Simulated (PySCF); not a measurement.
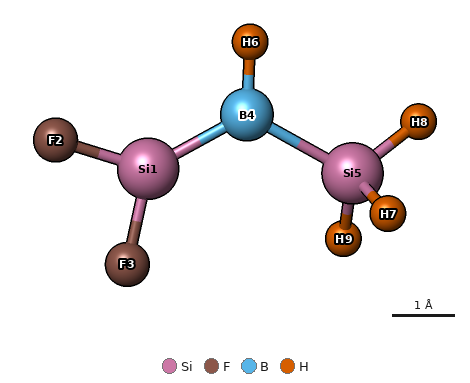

Figure 1. The starting structure (ball-and-stick view, seen at a tilt; atoms are numbered from 1 in the order of the input).

BSi2H4F2: geometry relaxation

BSi2H4F2, multiplicity 2, computed with PBE0-D3(BJ)/def2-SVP geometry optimisation, gas phase (PySCF 2.14.0).

Input file:
```
{"job": {"xc": "PBE0", "basis": "def2-SVP", "d3": "d3bj", "grid": 2, "kind": "geom", "shake": 0.01}, "charge": 0, "multiplicity": 2}
Si     1.477112     1.032279     0.247643
F      2.476542     2.108335     0.902755
F      2.332432     0.803909    -1.077636
B     -0.142288     0.335118     0.748785
Si    -1.146054    -0.961347    -0.392353
H     -0.651493     0.679568     1.772903
H     -1.882390    -0.321246    -1.487868
H     -2.141063    -1.761258     0.311154
H     -0.278550    -1.938505    -1.033932
```

The first line tells a small driver script what to run in PySCF; the rest is the geometry in Å.

Run on 1 CPU thread, shared host.

Launched with:
```bash
OMP_NUM_THREADS=1 python <driver script> task.json out
```

Output:
```
step   0  E = -805.13408539  max force = 0.021796
step   1  E = -805.14056548  max force = 0.008214
step   2  E = -805.14085902  max force = 0.003909
step   3  E = -805.14118771  max force = 0.001226
step   4  E = -805.14123550  max force = 0.000763
step   5  E = -805.14130662  max force = 0.001037
step   6  E = -805.14133124  max force = 0.000914
step   7  E = -805.14144952  max force = 0.000914
step   8  E = -805.14148354  max force = 0.000865
step   9  E = -805.14157523  max force = 0.001141
step  10  E = -805.14167480  max force = 0.001421
step  11  E = -805.14170789  max force = 0.000548
step  12  E = -805.14175703  max force = 0.000871
step  13  E = -805.14176872  max force = 0.000833
step  14  E = -805.14177972  max force = 0.000267
optimisation converged
```

Trajectory as extended XYZ (Å, eV, eV/Å), 15 frames, from step=0 to step=14:
```
9
Properties=species:S:1:pos:R:3:forces:R:3 step=0 energy=-21908.81440
Si    1.4771    1.0323    0.2476    1.1208   0.8020  -0.0500
F     2.4765    2.1083    0.9028   -0.3520   0.0929   0.6120
F     2.3324    0.8039   -1.0776   -0.1450  -0.6022  -0.7384
B    -0.1423    0.3351    0.7488   -0.9084  -0.4788   0.0572
Si   -1.1461   -0.9614   -0.3923    0.2826   0.2591   0.0389
H    -0.6515    0.6796    1.7729    0.1197   0.2441   0.2947
H    -1.8824   -0.3212   -1.4879   -0.2584   0.4576  -0.4420
H    -2.1411   -1.7613    0.3111   -0.4779  -0.2647   0.6217
H    -0.2786   -1.9385   -1.0339    0.6186  -0.5101  -0.3941
9
Properties=species:S:1:pos:R:3:forces:R:3 step=1 energy=-21908.99073
Si    1.4889    1.0308    0.2365    0.0760   0.0092  -0.1129
F     2.4124    2.0888    1.0102    0.1564   0.0022  -0.1348
F     2.2388    0.6519   -1.1339    0.1301   0.1431   0.1448
B    -0.1602    0.3433    0.7459   -0.4224  -0.1802   0.1501
Si   -1.1248   -0.9603   -0.4244   -0.0085   0.0257  -0.0087
H    -0.6152    0.7366    1.7915    0.0757   0.0567  -0.0034
H    -1.8598   -0.2432   -1.5180   -0.0209   0.0012  -0.0001
H    -2.1248   -1.7329    0.3733   -0.0358  -0.0257  -0.0005
H    -0.2110   -1.9383   -1.0895    0.0496  -0.0323  -0.0345
9
Properties=species:S:1:pos:R:3:forces:R:3 step=2 energy=-21908.99872
Si    1.4812    1.0316    0.2420    0.1837   0.0661  -0.0923
F     2.4563    2.0844    0.9585   -0.0666   0.0851   0.2010
F     2.3013    0.6902   -1.0953   -0.1136  -0.1534  -0.0888
B    -0.1846    0.3390    0.7552   -0.0816  -0.0728  -0.0034
Si   -1.1417   -0.9679   -0.4237    0.0094  -0.0013  -0.0230
H    -0.6302    0.7404    1.8012    0.0624   0.0609   0.0022
H    -1.8828   -0.2501   -1.5135   -0.0075   0.0015   0.0088
H    -2.1404   -1.7568    0.3635    0.0045   0.0017  -0.0028
H    -0.2149   -1.9340   -1.0964    0.0093   0.0121  -0.0018
9
Properties=species:S:1:pos:R:3:forces:R:3 step=3 energy=-21909.00766
Si    1.4854    1.0313    0.2374    0.0089  -0.0032  -0.0059
F     2.4400    2.0881    0.9780    0.0010   0.0061   0.0075
F     2.2814    0.6505   -1.1043    0.0036  -0.0039   0.0167
B    -0.1828    0.3437    0.7559   -0.0630  -0.0631  -0.0078
Si   -1.1376   -0.9635   -0.4249    0.0102   0.0032  -0.0085
H    -0.6201    0.7531    1.8021    0.0415   0.0507  -0.0013
H    -1.8844   -0.2449   -1.5104   -0.0076   0.0001   0.0053
H    -2.1317   -1.7598    0.3607    0.0032  -0.0034  -0.0058
H    -0.2060   -1.9218   -1.1028    0.0021   0.0136  -0.0001
9
Properties=species:S:1:pos:R:3:forces:R:3 step=4 energy=-21909.00896
Si    1.4859    1.0285    0.2388   -0.0062  -0.0152   0.0081
F     2.4360    2.0889    0.9810   -0.0027  -0.0029  -0.0046
F     2.2913    0.6336   -1.0928    0.0137   0.0066   0.0123
B    -0.1862    0.3447    0.7540   -0.0302  -0.0390  -0.0065
Si   -1.1402   -0.9622   -0.4271    0.0069   0.0055  -0.0035
H    -0.6157    0.7652    1.7991    0.0187   0.0392  -0.0037
H    -1.8956   -0.2431   -1.5062   -0.0060   0.0012   0.0042
H    -2.1271   -1.7683    0.3573    0.0042  -0.0049  -0.0035
H    -0.2042   -1.9106   -1.1126    0.0017   0.0096  -0.0027
9
Properties=species:S:1:pos:R:3:forces:R:3 step=5 energy=-21909.01089
Si    1.4895    1.0153    0.2501   -0.0151  -0.0384   0.0133
F     2.4197    2.0903    0.9976   -0.0123  -0.0124  -0.0070
F     2.3368    0.5851   -1.0435    0.0136   0.0214  -0.0076
B    -0.1982    0.3472    0.7436    0.0533   0.0328   0.0134
Si   -1.1489   -0.9587   -0.4376   -0.0025   0.0030   0.0044
H    -0.6098    0.8064    1.7801   -0.0440   0.0013  -0.0128
H    -1.9362   -0.2373   -1.4919   -0.0015   0.0023   0.0026
H    -2.1082   -1.7992    0.3448    0.0081  -0.0088   0.0028
H    -0.2006   -1.8723   -1.1516    0.0006  -0.0014  -0.0091
9
Properties=species:S:1:pos:R:3:forces:R:3 step=6 energy=-21909.01157
Si    1.4901    1.0116    0.2553   -0.0071  -0.0276   0.0049
F     2.4154    2.0880    1.0065   -0.0065  -0.0067  -0.0005
F     2.3439    0.5847   -1.0352    0.0056   0.0147  -0.0024
B    -0.2012    0.3485    0.7412    0.0470   0.0321   0.0144
Si   -1.1477   -0.9591   -0.4408   -0.0042  -0.0014   0.0040
H    -0.6180    0.8141    1.7731   -0.0406  -0.0037  -0.0153
H    -1.9420   -0.2382   -1.4901   -0.0024   0.0017   0.0022
H    -2.0998   -1.8075    0.3419    0.0074  -0.0085   0.0018
H    -0.1966   -1.8653   -1.1603    0.0007  -0.0006  -0.0092
9
Properties=species:S:1:pos:R:3:forces:R:3 step=7 energy=-21909.01478
Si    1.4956    0.9882    0.3104    0.0307   0.0470  -0.0207
F     2.3687    2.0729    1.1086    0.0227   0.0211   0.0267
F     2.4247    0.5777   -0.9328   -0.0316  -0.0343   0.0020
B    -0.2305    0.3658    0.7076   -0.0016   0.0078  -0.0007
Si   -1.1359   -0.9658   -0.4764    0.0032  -0.0107  -0.0064
H    -0.7027    0.8860    1.6889   -0.0201  -0.0289  -0.0066
H    -2.0133   -0.2604   -1.4683   -0.0080  -0.0056   0.0058
H    -2.0010   -1.8973    0.3137    0.0045  -0.0019   0.0025
H    -0.1614   -1.7905   -1.2602    0.0002   0.0055  -0.0026
9
Properties=species:S:1:pos:R:3:forces:R:3 step=8 energy=-21909.01571
Si    1.4921    0.9923    0.3142    0.0212   0.0445   0.0020
F     2.3665    2.0717    1.1186    0.0235   0.0154   0.0124
F     2.4250    0.5729   -0.9230   -0.0292  -0.0244   0.0047
B    -0.2368    0.3726    0.7047   -0.0038  -0.0016  -0.0061
Si   -1.1298   -0.9663   -0.4802   -0.0006  -0.0103  -0.0084
H    -0.7222    0.8902    1.6809   -0.0065  -0.0206  -0.0085
H    -2.0235   -0.2692   -1.4633   -0.0087  -0.0062   0.0044
H    -1.9772   -1.9118    0.3126    0.0034  -0.0029   0.0021
H    -0.1499   -1.7757   -1.2731    0.0006   0.0061  -0.0026
9
Properties=species:S:1:pos:R:3:forces:R:3 step=9 energy=-21909.01820
Si    1.4799    1.0098    0.3428   -0.0127   0.0219   0.0587
F     2.3496    2.0733    1.1751    0.0048  -0.0083  -0.0294
F     2.4451    0.5501   -0.8543    0.0024  -0.0019  -0.0019
B    -0.2652    0.4016    0.6812   -0.0076  -0.0272  -0.0249
Si   -1.1076   -0.9717   -0.5033    0.0024   0.0074  -0.0136
H    -0.8044    0.9207    1.6268    0.0156   0.0107   0.0051
H    -2.0894   -0.3216   -1.4328   -0.0067  -0.0043   0.0047
H    -1.8551   -1.9862    0.3053    0.0020  -0.0028   0.0045
H    -0.1088   -1.6993   -1.3494   -0.0001   0.0044  -0.0031
9
Properties=species:S:1:pos:R:3:forces:R:3 step=10 energy=-21909.02091
Si    1.4698    1.0127    0.3880   -0.0251   0.0081   0.0730
F     2.3115    2.0762    1.2493   -0.0011  -0.0107  -0.0474
F     2.4924    0.5077   -0.7411    0.0149  -0.0016   0.0133
B    -0.2984    0.4299    0.6458    0.0023  -0.0143  -0.0253
Si   -1.0874   -0.9751   -0.5368   -0.0115   0.0182  -0.0199
H    -0.8862    0.9766    1.5459    0.0194   0.0097   0.0069
H    -2.1747   -0.3869   -1.3862   -0.0016  -0.0047   0.0002
H    -1.7007   -2.0686    0.2831    0.0025  -0.0044   0.0028
H    -0.0822   -1.5958   -1.4564    0.0002  -0.0002  -0.0035
9
Properties=species:S:1:pos:R:3:forces:R:3 step=11 energy=-21909.02181
Si    1.4721    1.0094    0.3954    0.0222   0.0044   0.0269
F     2.3099    2.0881    1.2402   -0.0221   0.0146  -0.0009
F     2.5079    0.5003   -0.7198   -0.0048  -0.0282  -0.0071
B    -0.2966    0.4268    0.6433   -0.0111  -0.0115  -0.0174
Si   -1.0920   -0.9745   -0.5407    0.0032   0.0108  -0.0106
H    -0.8821    0.9754    1.5437    0.0084   0.0089   0.0069
H    -2.1828   -0.3849   -1.3845    0.0012  -0.0009   0.0037
H    -1.7016   -2.0700    0.2798    0.0042  -0.0002  -0.0003
H    -0.0907   -1.5939   -1.4658   -0.0012   0.0020  -0.0013
9
Properties=species:S:1:pos:R:3:forces:R:3 step=12 energy=-21909.02315
Si    1.4772    0.9993    0.4112    0.0419  -0.0194  -0.0448
F     2.2930    2.1197    1.2204   -0.0128   0.0216   0.0181
F     2.5285    0.4589   -0.6748   -0.0072  -0.0103   0.0076
B    -0.2938    0.4224    0.6413   -0.0374   0.0005   0.0091
Si   -1.0957   -0.9695   -0.5496    0.0200  -0.0072   0.0106
H    -0.8746    0.9757    1.5421   -0.0126   0.0033  -0.0031
H    -2.1957   -0.3766   -1.3784    0.0036   0.0043   0.0059
H    -1.6940   -2.0740    0.2678    0.0051   0.0014  -0.0065
H    -0.1008   -1.5791   -1.4884   -0.0005   0.0057   0.0030
9
Properties=species:S:1:pos:R:3:forces:R:3 step=13 energy=-21909.02347
Si    1.4735    0.9923    0.4180    0.0268  -0.0166  -0.0428
F     2.2796    2.1389    1.1990   -0.0026   0.0150   0.0244
F     2.5324    0.4234   -0.6459   -0.0112   0.0028   0.0044
B    -0.3005    0.4230    0.6462   -0.0105   0.0145   0.0209
Si   -1.0909   -0.9659   -0.5532    0.0029  -0.0184   0.0138
H    -0.8822    0.9788    1.5453   -0.0141   0.0007  -0.0173
H    -2.1974   -0.3734   -1.3732    0.0012   0.0014   0.0012
H    -1.6777   -2.0831    0.2550    0.0035  -0.0039  -0.0075
H    -0.0927   -1.5573   -1.4998    0.0042   0.0047   0.0029
9
Properties=species:S:1:pos:R:3:forces:R:3 step=14 energy=-21909.02377
Si    1.4691    0.9946    0.4161   -0.0024  -0.0061  -0.0072
F     2.2758    2.1383    1.2016    0.0027   0.0054   0.0050
F     2.5255    0.4236   -0.6487   -0.0037   0.0080   0.0051
B    -0.3056    0.4259    0.6482    0.0103   0.0074   0.0094
Si   -1.0858   -0.9678   -0.5518   -0.0062  -0.0104   0.0058
H    -0.8916    0.9819    1.5441   -0.0085   0.0042  -0.0137
H    -2.1929   -0.3789   -1.3737   -0.0003  -0.0037  -0.0009
H    -1.6687   -2.0896    0.2523    0.0029  -0.0056  -0.0038
H    -0.0815   -1.5513   -1.4967    0.0051   0.0008   0.0004
```

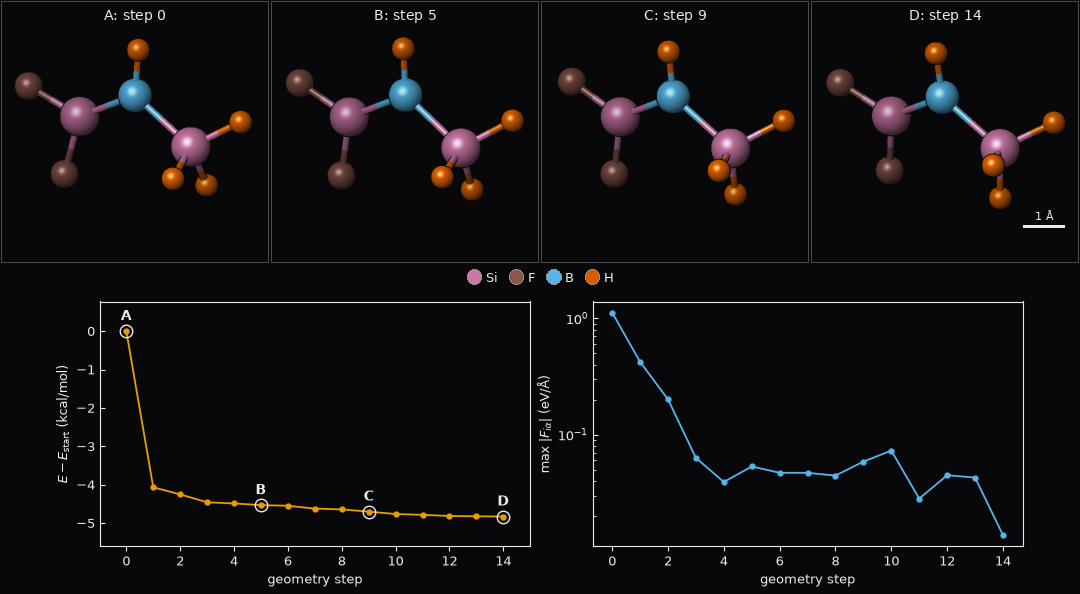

Figure 2. Frames of the relaxation (ball-and-stick view, seen at a tilt) above the curves, on which the letters mark them (steps are counted from 0).

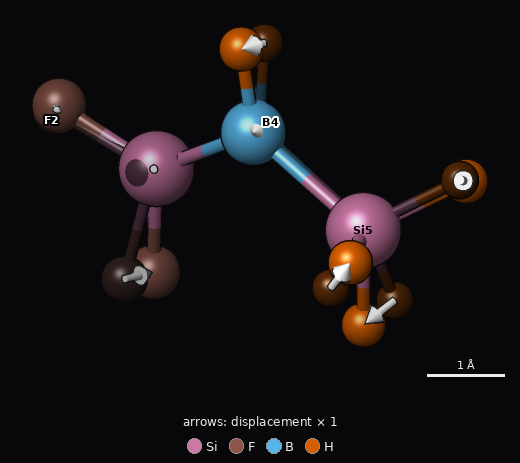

Figure 3. Start (faint) and end (solid) with the displacements as white arrows, at true length (ball-and-stick view, seen at a tilt). The two geometries are laid on each other by the best rigid fit. H9 moves most after the best rigid fit: 0.55 Å. By element the largest moves are H 0.55 Å, F 0.53 Å, B 0.18 Å, Si 0.08 Å. Among the contacts that change: Si1–B4 1.833 → 1.878 Å, Si5–H8 1.458 → 1.498 Å, Si5–H7 1.467 → 1.499 Å, B4–H6 1.194 → 1.206 Å. Among the angles that change: F2–Si1–F3 95.8° → 104.3°, Si5–B4–H6 117.6° → 125.3°, Si1–B4–H6 120.1° → 114.3°. Over 14 geometry steps the energy falls by 4.83 kcal/mol. Largest force component: 1.1 eV/Å at the start, 0.014 eV/Å at the end. (Atoms are counted from 1 in the order of the input.)

Results in brief:

| quantity | value |
| --- | --- |
| outcome | converged |
| total energy | −805.141780 hartree |
| ⟨S²⟩ | 0.754 |
| dipole moment | 0.77 D |
| point group | C1 |
| wall time | 66 s |
| peak memory | 0.5 GiB |

Hardware used: one thread of Intel Xeon 6975P-C. The machine was shared with other jobs.
